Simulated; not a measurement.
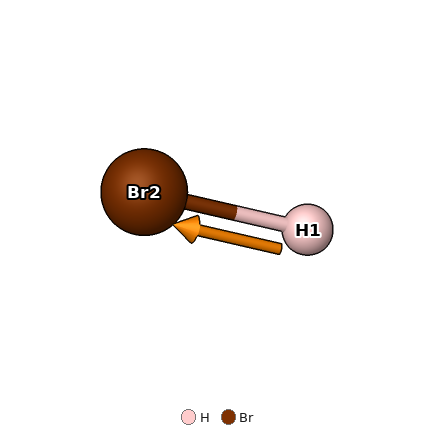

The arrows show one normal mode. Harmonic vibrations computed with RKS PBE0-D4/def2-TZVP at a stationary point of the same level.

Question: Describe the motion.

Answer: Mostly Br–H stretching.

Question: At what wavenumber does it lie?

Answer: 2668 cm⁻¹; it is mode 1 of 1 counted from the lowest.

The PBE0-D4/def2-TZVP vibrational analysis behind this (2 atoms in its input) took 2.3 s of wall time on 4 threads of Arm Neoverse V1. The host was shared, so the time is rough. The program was a development build.
